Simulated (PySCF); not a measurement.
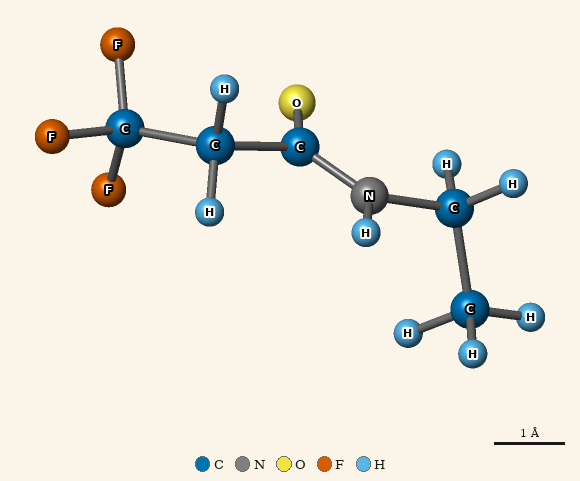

This is the input geometry for a relaxation of C$_{5}$H$_{8}$F$_{3}$NO. The picture is a ball-and-stick view, seen from a free direction.

The start comes from GFN2-xTB. Its atoms were then displaced at random by about 0.01 Å.

Level of theory: PBE0-D3(BJ)/def2-SVP geometry optimisation, gas phase (PySCF 2.14.0, density-fitted response routines).

```xyz
18

C     2.8398    0.4275   -0.4111
C     1.8931   -0.6603    0.0768
N     0.5826   -0.5914   -0.5733
C    -0.4965   -0.3232    0.1126
O    -0.5868   -0.1916    1.3017
C    -1.7780   -0.2562   -0.7916
C    -2.8415    0.6159   -0.1789
F    -3.3597    0.1313    0.9347
F    -2.4138    1.8593    0.1030
F    -3.8826    0.7638   -1.0321
H     2.3694    1.4230   -0.2052
H     3.7822    0.3951    0.1016
H     2.9638    0.3708   -1.4955
H     2.3294   -1.6329   -0.1105
H     1.7128   -0.5664    1.1507
H     0.5879   -0.6520   -1.5618
H    -1.5313    0.1582   -1.7738
H    -2.1983   -1.2590   -0.8977
```

### Predict the outcome.

Over 32 geometry steps the energy falls by 5.24 kcal/mol. F9 moves most after the best rigid fit: 0.60 Å. By element the largest moves are F 0.60 Å, H 0.52 Å, O 0.31 Å, C 0.23 Å, N 0.06 Å. Near-neighbour distances that change, for instance: N3–C4 1.306 → 1.358 Å, C4–C6 1.570 → 1.522 Å, C1–H12 1.073 → 1.100 Å, C2–H14 1.082 → 1.103 Å. Among the angles between lasting bonds that change: H12–C1–H13 111.9° → 107.6°, C4–N3–H16 122.8° → 118.8°, N3–C4–O5 127.2° → 124.0°. Among other motions, groups turn about C4–C6 by about 25°. The run took 24 min on 1 thread of Intel(R) Xeon(R) Processor @ 2.50GHz, with other jobs on the host.

Final geometry:

```xyz
18

C     2.7124    0.5777   -0.2834
C     1.8971   -0.6824   -0.0470
N     0.5764   -0.6184   -0.6296
C    -0.5459   -0.5073    0.1265
O    -0.5480   -0.4977    1.3389
C    -1.8380   -0.4281   -0.6744
C    -2.7005    0.7443   -0.2698
F    -3.1766    0.6338    0.9626
F    -2.0174    1.8922   -0.3481
F    -3.7484    0.8488   -1.0996
H     2.2110    1.4541    0.1532
H     3.7073    0.4858    0.1777
H     2.8602    0.7689   -1.3585
H     2.4268   -1.5659   -0.4424
H     1.7419   -0.8469    1.0287
H     0.4945   -0.5583   -1.6356
H    -1.6629   -0.3433   -1.7561
H    -2.4175   -1.3451   -0.4934
```

After the run, drawn alike:

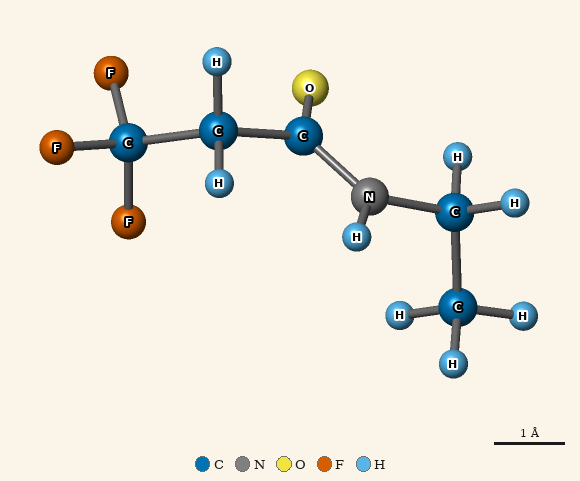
